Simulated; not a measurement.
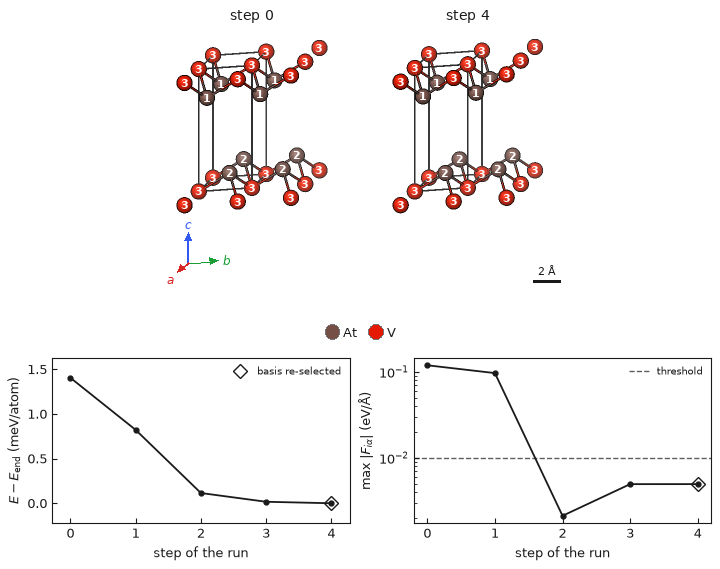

First and last geometry of a relaxation of solid VAt$_{2}$ (built on the VI2-type type), with the history of the run. Style: ball-and-stick. Shown: the cell of the calculation, repeated 2 × 2 × 1 with one cell outlined, slightly off an axis.

Case: volume × 1.020.

Computed with DFT PBEsol, scalar-relativistic, plane waves, PAW. (plane-wave cutoff 600 eV; k-point mesh 6 × 6 × 4; occupations gaussian; smearing width 0.05 eV; collinear spin; cell relaxed at fixed volume; force threshold 0.01 eV/Å; at most 40 steps)

Q: What do the curves and the structures tell?

A: It converged. The largest moves relative to the cell, 0.028 Å, are those of At1 and At2. At2 goes along −c. V stays in place. The drawn cell changes at constant volume: a = b 4.175 → 4.156 Å (−0.4 %), c 9.596 → 9.681 Å (+0.9 %). Some distances before and after: At1–V3 2.907 → 2.890 Å. The space group stays P-3m1 (No. 164). The energy falls by 1.4 meV per atom in 3 accepted moves (4 points after the start). Largest force component: 0.12 eV/Å at the start, 0.005 eV/Å at the end. Pressure: −0.51 GPa at the start and −0.09 GPa at the end. The SCF was repeated once at an unchanged geometry on a basis and grid sized afresh for the cell, which shifted the energy by less than 0.05 meV per atom at most. The run took about 100 core-seconds on a shared host.

Limits of the set-up: the cutoff lies below the recommended one.
